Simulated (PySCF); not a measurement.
# Run report: C$_{6}$H$_{14}$, geometry relaxation

- system: C$_{6}$H$_{14}$
- method: PBE0-D3(BJ)/def2-SVP geometry optimisation from a GFN2-xTB Hessian, gas phase (PySCF 2.14.0)

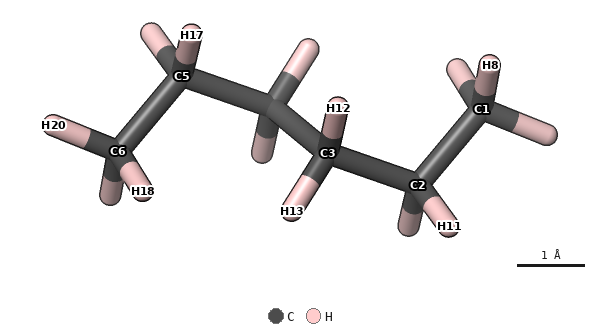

Fig. 1: The starting structure (stick view, seen at a tilt; atoms are numbered from 1 in the order of the input). Bond lengths as drawn: C–C 1.52 to 1.53 Å and C–H 1.09 Å.

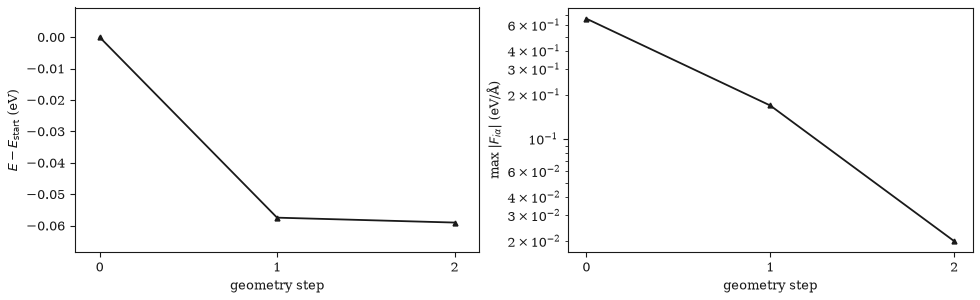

Fig. 2: Progress of the relaxation, step by step (steps are counted from 0).

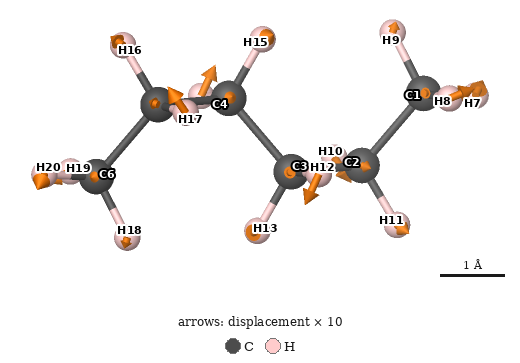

Fig. 3: The starting structure with the displacements as orange arrows, magnified 10 times (ball-and-stick view, seen at a tilt). The two geometries are laid on each other by the best rigid fit. The largest moves after the best rigid fit, 0.055 Å, are those of H12 and H14. By element the largest moves are H 0.055 Å, C 0.019 Å. Among the contacts that change: C1–H7 1.088 → 1.101 Å, C3–H12 1.093 → 1.106 Å. After 2 geometry steps the energy has fallen by 0.059 eV. The largest force component goes from 0.66 to 0.02 eV/Å. (Atoms are counted from 1 in the order of the input.)

The input that produced these results follows, with the program's output.

### Input file
```
{"job": {"kind": "geom", "xc": "PBE0", "basis": "def2-SVP", "d3": "d3bj", "grid": 1, "maxiter": 40}, "charge": 0, "multiplicity": 1}
C     -2.727918    -0.238625     0.477568
C     -1.705996    -0.782106    -0.514623
C     -0.423359     0.048569    -0.582374
C      0.422995    -0.047215     0.685390
C      1.705286     0.783930     0.616801
C      2.727760     0.238907    -0.373960
H     -3.651683    -0.810100     0.418195
H     -2.955007     0.802502     0.257860
H     -2.357514    -0.302203     1.497345
H     -1.454643    -1.811448    -0.248451
H     -2.159742    -0.800971    -1.508718
H     -0.682657     1.094481    -0.764229
H      0.165580    -0.299929    -1.432777
H      0.682157    -1.093215     0.867190
H     -0.165808     0.301672     1.535744
H      2.158489     0.804568     1.611080
H      1.453071     1.812638     0.348832
H      2.357877     0.300696    -1.394067
H      2.954396    -0.801835    -0.151883
H      3.651566     0.810363    -0.314993
```

The first line tells a small driver script what to run in PySCF; the rest is the geometry in Å.

Command:
```bash
OMP_NUM_THREADS=1 python <driver script> task.json out
```

### What the program printed
```
step      E/eV     max force
  0     -6438.83680   0.8529
  1     -6438.89423   0.1925
  2     -6438.89579   0.0227
```

### Trajectory as extended XYZ (Å, eV, eV/Å), 3 frames, from step=0 to step=2
```
20
Properties=species:S:1:pos:R:3:forces:R:3 step=0 energy=-6438.83680
C    -2.7279   -0.2386    0.4776    0.3810  -0.3650  -0.4420
C    -1.7060   -0.7821   -0.5146    0.0390   0.6610   0.2280
C    -0.4234    0.0486   -0.5824   -0.1630  -0.6340   0.5440
C     0.4230   -0.0472    0.6854    0.1580   0.6350  -0.5470
C     1.7053    0.7839    0.6168   -0.0400  -0.6630  -0.2260
C     2.7278    0.2389   -0.3740   -0.3820   0.3670   0.4420
H    -3.6517   -0.8101    0.4182   -0.4170  -0.1770   0.0620
H    -2.9550    0.8025    0.2579   -0.1470   0.4560  -0.0400
H    -2.3575   -0.3022    1.4973    0.0880   0.0260   0.4770
H    -1.4546   -1.8114   -0.2485    0.0740  -0.3930  -0.0170
H    -2.1597   -0.8010   -1.5087   -0.1320  -0.1150  -0.3100
H    -0.6827    1.0945   -0.7642   -0.0400   0.3830  -0.1480
H     0.1656   -0.2999   -1.4328    0.2110  -0.0090  -0.3280
H     0.6822   -1.0932    0.8672    0.0410  -0.3810   0.1500
H    -0.1658    0.3017    1.5357   -0.2110   0.0070   0.3280
H     2.1585    0.8046    1.6111    0.1330   0.1170   0.3100
H     1.4531    1.8126    0.3488   -0.0710   0.3920   0.0170
H     2.3579    0.3007   -1.3941   -0.0870  -0.0280  -0.4760
H     2.9544   -0.8018   -0.1519    0.1480  -0.4560   0.0390
H     3.6516    0.8104   -0.3150    0.4170   0.1770  -0.0630
20
Properties=species:S:1:pos:R:3:forces:R:3 step=1 energy=-6438.89423
C    -2.7300   -0.2537    0.4821   -0.0700   0.0680   0.0560
C    -1.7180   -0.7700   -0.5271    0.0260  -0.1680  -0.0360
C    -0.4151    0.0211   -0.5875    0.0200   0.1670  -0.0920
C     0.4144   -0.0194    0.6903   -0.0190  -0.1680   0.0920
C     1.7175    0.7714    0.6298   -0.0270   0.1690   0.0350
C     2.7296    0.2540   -0.3788    0.0710  -0.0690  -0.0550
H    -3.6661   -0.8337    0.4475    0.0340   0.0140  -0.0080
H    -2.9870    0.8014    0.2819    0.0110  -0.0500   0.0170
H    -2.3520   -0.3092    1.5158   -0.0100  -0.0010  -0.0350
H    -1.4839   -1.8306   -0.3060   -0.0270   0.0980  -0.0230
H    -2.1794   -0.7708   -1.5309    0.0290   0.0010   0.0410
H    -0.6433    1.0793   -0.8354    0.0340  -0.1240   0.0230
H     0.1897   -0.3600   -1.4299   -0.0430   0.0220   0.0490
H     0.6424   -1.0776    0.9384   -0.0350   0.1250  -0.0230
H    -0.1903    0.3620    1.5327    0.0430  -0.0220  -0.0490
H     2.1786    0.7728    1.6337   -0.0300  -0.0010  -0.0420
H     1.4836    1.8319    0.4078    0.0280  -0.1000   0.0230
H     2.3518    0.3085   -1.4126    0.0100   0.0010   0.0350
H     2.9865   -0.8009   -0.1774   -0.0120   0.0510  -0.0170
H     3.6657    0.8341   -0.3446   -0.0340  -0.0140   0.0080
20
Properties=species:S:1:pos:R:3:forces:R:3 step=2 energy=-6438.89579
C    -2.7384   -0.2498    0.4793   -0.0070   0.0070   0.0160
C    -1.7182   -0.7714   -0.5220   -0.0020   0.0040  -0.0070
C    -0.4207    0.0305   -0.5834    0.0030  -0.0120  -0.0040
C     0.4200   -0.0288    0.6863   -0.0030   0.0120   0.0040
C     1.7177    0.7728    0.6246    0.0020  -0.0040   0.0070
C     2.7380    0.2501   -0.3760    0.0070  -0.0070  -0.0160
H    -3.6704   -0.8347    0.4439    0.0070   0.0030   0.0010
H    -2.9982    0.8013    0.2705    0.0010  -0.0090   0.0020
H    -2.3639   -0.2963    1.5140   -0.0050  -0.0010  -0.0100
H    -1.4797   -1.8248   -0.2904    0.0020  -0.0090  -0.0030
H    -2.1746   -0.7832   -1.5264    0.0020   0.0010   0.0020
H    -0.6559    1.0865   -0.8109   -0.0040   0.0200  -0.0100
H     0.1774   -0.3336   -1.4353    0.0020  -0.0040  -0.0050
H     0.6549   -1.0848    0.9140    0.0040  -0.0200   0.0100
H    -0.1780    0.3357    1.5381   -0.0020   0.0040   0.0050
H     2.1738    0.7853    1.6291   -0.0010  -0.0010  -0.0010
H     1.4794    1.8261    0.3920   -0.0020   0.0100   0.0040
H     2.3638    0.2955   -1.4108    0.0050   0.0010   0.0100
H     2.9977   -0.8008   -0.1660   -0.0010   0.0090  -0.0020
H     3.6701    0.8350   -0.3409   -0.0070  -0.0030  -0.0010
```

### Results in brief

| quantity | value |
| --- | --- |
| outcome | converged |
| total energy | −236.625058 hartree |
| hardware | 1 CPU thread, shared host |
| wall time | 29 s |
| peak memory | 0.6 GiB |

Hardware used: one thread of Arm Neoverse V1. The machine was shared with other jobs.
